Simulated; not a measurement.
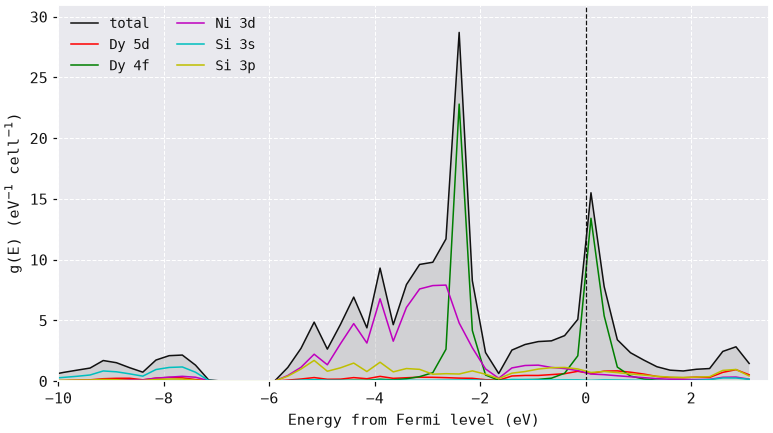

Density of states. Energies are counted from the Fermi level. The partial curves are projected on Löwdin-orthogonalised atomic shells.

Calculation on DySi₂Ni₂, space group P1 (No. 1), 5 atoms in the cell.

Method: DFT with PBE, PAW plane waves, U = 3.16 eV, J = 0.7 eV on Dy f; U = 4.62 eV, J = 0.46 eV on Ni d, no spin polarisation, 5×5×4 k mesh, 420 eV cutoff.

What is the density of states at the Fermi level?

Answer. It is a metal. The density of states at the Fermi level isn't well fixed here: it changes fast, and within 0.3 eV it runs from 4.3 to 16 per eV and cell.

Where is the centre of the Dy 4f band?

Answer. Over the range shown, the centre of the Dy 4f weight lies 1.3 eV below the Fermi level, and about 65 % of the shell is filled.

The open f shell carries no moment in this run, so this isn't likely the ground state. This magnetic state lies 990 meV an atom above the lowest one found. The structure was built from a prototype or by substitution, so it need not be a known phase. The atoms aren't at rest in this cell (largest force 9.6 eV/Å), so the relaxed material can differ. The cell is at 19 GPa in this functional. Spin-orbit coupling is left out, which matters for Dy.

Time and hardware: the run behind this (5 atoms in its input) needed 95 s of wall time on one thread (processor not recorded). The program was a development build.
